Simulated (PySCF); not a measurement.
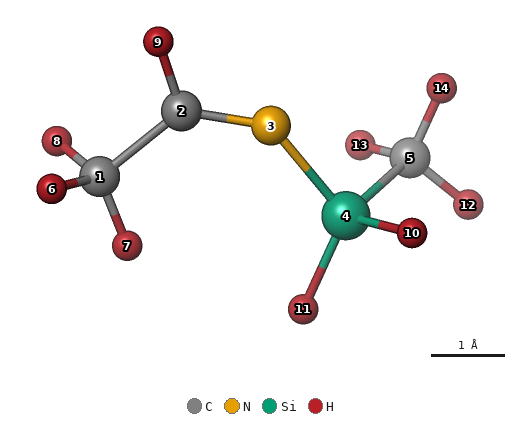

Fig. 1: The structure as given in the input (ball-and-stick view, seen at a tilt; atoms are numbered from 1 in the order of the input). Bond lengths as drawn: C–C 1.49 Å, C–H 1.09 Å, C–N 1.25 Å, C–Si 1.90 Å, H–Si 1.46 to 1.48 Å and N–Si 1.72 Å.

C$_{3}$H$_{9}$NSi: NMR shielding calculation

C$_{3}$H$_{9}$NSi, computed with GIAO PW91/aug-cc-pVDZ NMR shielding, non-relativistic, gas phase (PySCF 2.14.0).

The geometry comes from this level: GFN2-xTB. Figures and captions count atoms from 1; the log counts them from 0 in places.

Input file
```
{"job": {"kind": "nmr", "xc": "PW91", "basis": "aug-cc-pVDZ", "pop": true}, "charge": 0, "multiplicity": 1}
C     -2.277715     0.134594    -0.014263
C     -1.369019     0.449922     1.128102
N     -0.186972     0.084822     1.294580
Si     0.977598    -0.851942     0.449026
C      2.341876     0.381706    -0.010188
H     -3.201196    -0.302963     0.361607
H     -1.801251    -0.549163    -0.710339
H     -2.536130     1.058039    -0.531303
H     -1.814857     1.084405     1.900089
H      1.413271    -1.808511     1.466804
H      0.577269    -1.582358    -0.768647
H      3.210167    -0.137972    -0.402544
H      2.009811     1.089239    -0.764365
H      2.656470     0.949710     0.859300
```

The first line tells a small driver script what to run in PySCF; the rest is the geometry in Å.

Hardware: 1 CPU thread, shared host.

Command:
```bash
OMP_NUM_THREADS=1 python <driver script> task.json out
```

Output
```
coarse grid: 11528 points
cycle   1  E = -463.7489660916  dE =  3.088e-01  |g| = 6.931e-01  |ddm| = 9.757e+00
cycle   2  E = -463.3523960866  dE =  3.966e-01  |g| = 1.389e+00  |ddm| = 3.644e+00
cycle   3  E = -463.8431337461  dE = -4.907e-01  |g| = 3.539e-01  |ddm| = 2.568e+00
cycle   4  E = -463.8729885453  dE = -2.985e-02  |g| = 5.368e-02  |ddm| = 6.104e-01
cycle   5  E = -463.8737073028  dE = -7.188e-04  |g| = 2.055e-02  |ddm| = 2.138e-01
cycle   6  E = -463.8738367549  dE = -1.295e-04  |g| = 6.328e-03  |ddm| = 5.987e-02
cycle   7  E = -463.8738466696  dE = -9.915e-06  |g| = 1.229e-03  |ddm| = 1.594e-02
final grid: 104896 points
cycle   8  E = -463.8915284020  dE = -3.335e-05  |g| = 1.054e-02  |ddm| = 3.063e-01
cycle   9  E = -463.8914800960  dE =  4.831e-05  |g| = 1.707e-02  |ddm| = 5.803e-02
cycle  10  E = -463.8915552411  dE = -7.515e-05  |g| = 3.163e-03  |ddm| = 3.422e-02
cycle  11  E = -463.8915575170  dE = -2.276e-06  |g| = 4.094e-04  |ddm| = 4.713e-03
cycle  12  E = -463.8915575636  dE = -4.658e-08  |g| = 1.281e-04  |ddm| = 1.172e-03
cycle  13  E = -463.8915575681  dE = -4.467e-09  |g| = 2.570e-05  |ddm| = 3.190e-04
cycle  14  E = -463.8915575682  dE = -1.743e-10  |g| = 7.232e-06  |ddm| = 7.938e-05
```

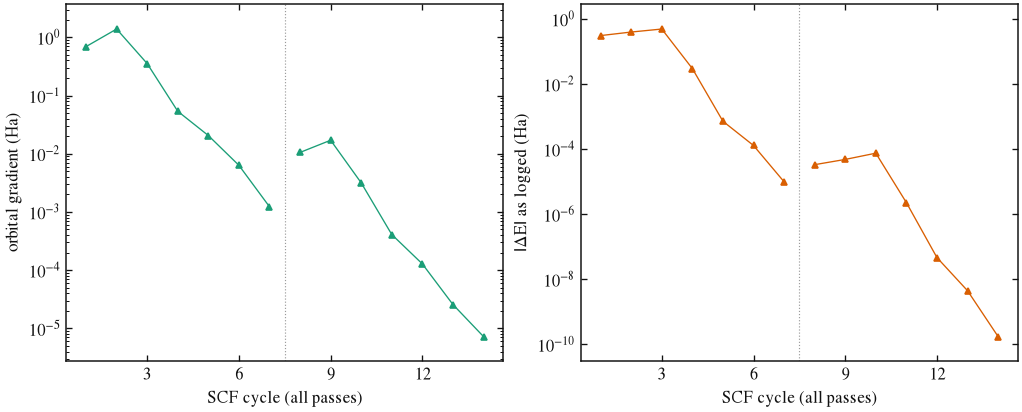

Fig. 2: Convergence of the self-consistent field: orbital gradient and size of the energy change against the SCF cycle. The dotted line marks the change from a coarse to the final integration grid. The first 7 cycles use a coarse grid, the final grid takes over at cycle 8, and the field converges after 14 cycles in all.

```
converged SCF energy = -463.8915575682

GIAO shielding tensors (ppm)
atom      isotropic    diamagn.    paramagn.     s11        s22        s33       span
  0 C      165.837     216.651     -50.813    144.781    157.510    195.221     50.440
  1 C       25.164     231.519    -206.355    -64.860      9.285    131.067    195.926
  2 N      -76.099     274.246    -350.345   -363.689   -107.764    243.156    606.845
  3 Si     447.953     890.078    -442.125    409.272    446.060    488.527     79.255
  4 C      196.800     177.534      19.267    187.898    198.555    203.948     16.050
  5 H       29.623      28.445       1.178     27.531     27.863     33.474      5.942
  6 H       29.589      30.826      -1.236     26.267     30.377     32.125      5.858
  7 H       29.731      27.485       2.246     27.657     28.170     33.367      5.710
  8 H       22.401      35.443     -13.042     19.992     22.099     25.113      5.122
  9 H       26.464      24.330       2.135     23.767     24.627     30.999      7.233
 10 H       25.797      28.262      -2.465     22.453     24.816     30.123      7.670
 11 H       31.681      31.977      -0.296     28.138     28.425     38.479     10.341
 12 H       31.612      22.578       9.034     27.933     29.458     37.445      9.512
 13 H       31.200      26.866       4.334     27.773     28.454     37.374      9.601
```

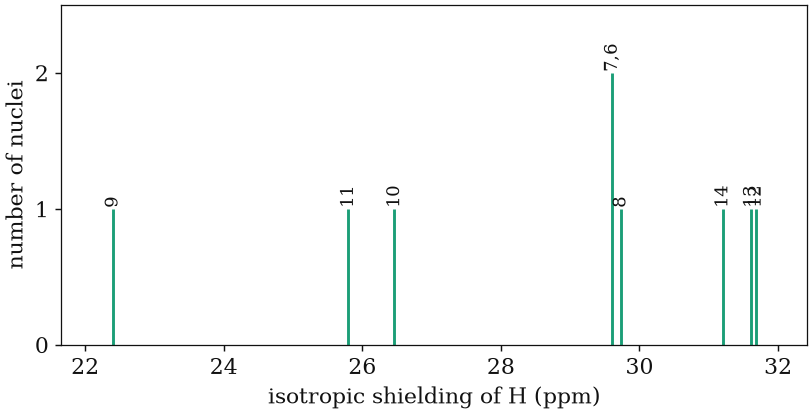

Fig. 3: Isotropic shieldings of the hydrogen nuclei in this fixed geometry, labelled by atom number; shielding grows to the right, so chemical shift grows to the left. The least shielded is H9 (22.4 ppm), the most shielded H12 (31.7 ppm).

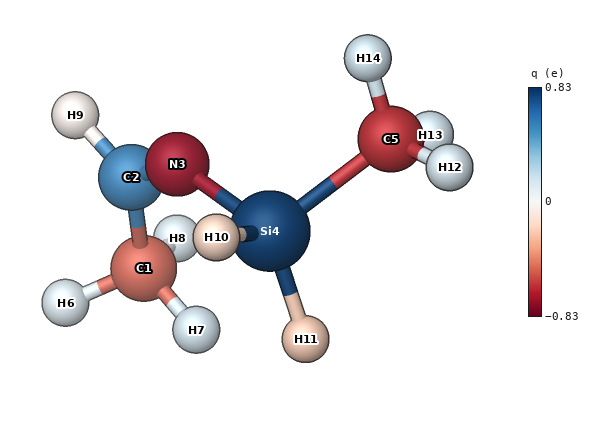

Fig. 4: ESP-fitted charges, as the colour of each atom (ball-and-stick view, seen at a tilt; atoms are numbered from 1 in the order of the input). By element: C −0.61 to +0.57, N −0.71, Si +0.79 and H −0.21 to +0.16 e.

Results in brief

| quantity | value |
| --- | --- |
| outcome | converged |
| total energy | −463.891558 hartree |
| HOMO | −5.38 eV |
| LUMO | −1.57 eV |
| dipole moment | 1.72 D |
| isotropic shielding, C | 25.2 to 196.8 ppm |
| isotropic shielding, N | −76.1 ppm |
| isotropic shielding, Si | 448.0 ppm |
| isotropic shielding, H | 22.4 to 31.7 ppm |
| wall time | 36 s |
| peak memory | 0.69 GiB |

Notes

Settings chosen away from the usual ones: PW91/aug-cc-pVDZ.

Hardware: one thread of AMD EPYC 7B13. The machine was shared with other jobs.
